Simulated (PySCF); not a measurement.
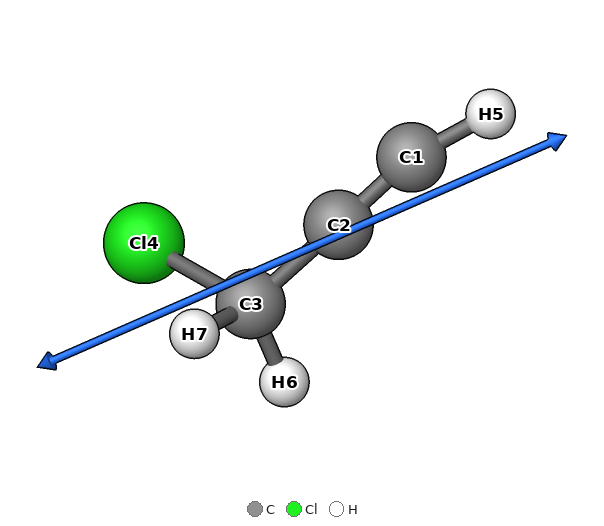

The double arrow shows the direction of the transition dipole to excited singlet state 2 (its length means nothing). Geometry: a frame of a GFN2-xTB molecular-dynamics simulation, not a minimum. Properties computed with TDDFT PBE0/def2-SVPD, vertical, gas phase, core orbitals frozen in the response (PySCF 2.14.0).

> How is the transition polarised?

Close to the long direction C1···Cl4.

> Where does the transition lie, and how strong is it?

6.45 eV (192 nm), oscillator strength 0.038, mainly HOMO−1 → LUMO (weight 0.75); transition dipole 1.24 D.

The TDDFT PBE0/def2-SVPD run behind this (7 atoms in its input) needed 18 s of wall time on one thread (processor not recorded).
